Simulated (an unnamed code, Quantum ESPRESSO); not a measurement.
# MoGe2N4, 1 layer: the dipole at a withheld member of a series

How the rows were computed: Quantum ESPRESSO 7.5, PBE, GBRV ultrasoft. Cell and atoms are relaxed without a field with a D3(BJ) correction and then held. Sawtooth field with dipole correction, 17 Å of vacuum in the starting cell, Fermi-Dirac smearing of 0.002 Ry; bands along a path at each field. The series steps the field along the normal.

```tsv
field along the normal	dipole (e Å)
0 V/Å	0.0000
0.05 V/Å	0.0178
0.1 V/Å	0.0357
0.2 V/Å	0.0714
0.3 V/Å	0.1072
```

**Question.** What is the dipole at 0.4 V/Å?

By hand: The rows at 0.2 V/Å and 0.3 V/Å give a slope of (0.1072 − (0.0714))/(0.3 − (0.2)) = 0.358, so a straight line gives 0.1430 e Å. A parabola through these and the row at 0.1 V/Å gives 0.1431 e Å.

What the calculation gave: 0.1429 e Å. The line misses by +0.0001 and the parabola by +0.0002 e Å. Both misses are under 5 % of the step from the nearer row.

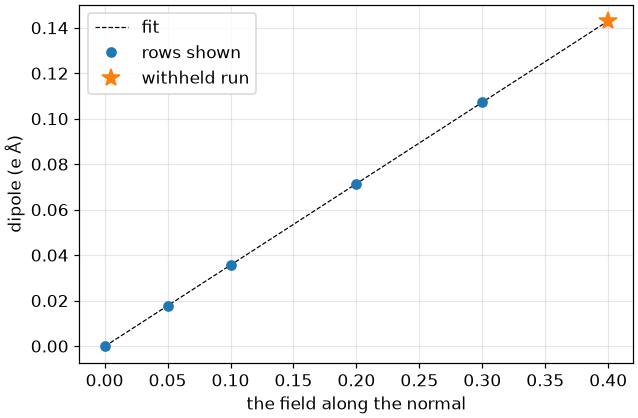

The rows shown, the fit and the withheld run.

**Limits.** Ions are held; semilocal gaps are too small; in strong fields empty levels can belong to the vacuum; one stacking. Members without a usable value, or on the other side of zero field or charge, are not listed.

Wall times in the study that this comes from, which may hold more runs than are used here (PBE, Ge2MoN4, 7 atoms), all on 4 MPI ranks of Arm Neoverse V1, shared host:

| program | run | k-mesh | cutoff | runs | wall time |
| --- | --- | --- | --- | --- | --- |
| Quantum ESPRESSO's pw.x | SCF | 12×12×1 | 40 Ry | 11 | 87 s to 2.1 min each |
| Quantum ESPRESSO's pp.x | post-processing | – | – | 11 | 1 to 1.1 s each |
| Quantum ESPRESSO's pw.x | bands at fixed density | – | 40 Ry | 11 | 21 to 23 s each |

Each time is that of one step. Some steps read the files of earlier runs, which need not all be listed here.

[Logs are printed without paths, hosts, clocks, repeated set-up lines and the standing remarks that a program may print on its own settings, such as how far it seeks lower states.]
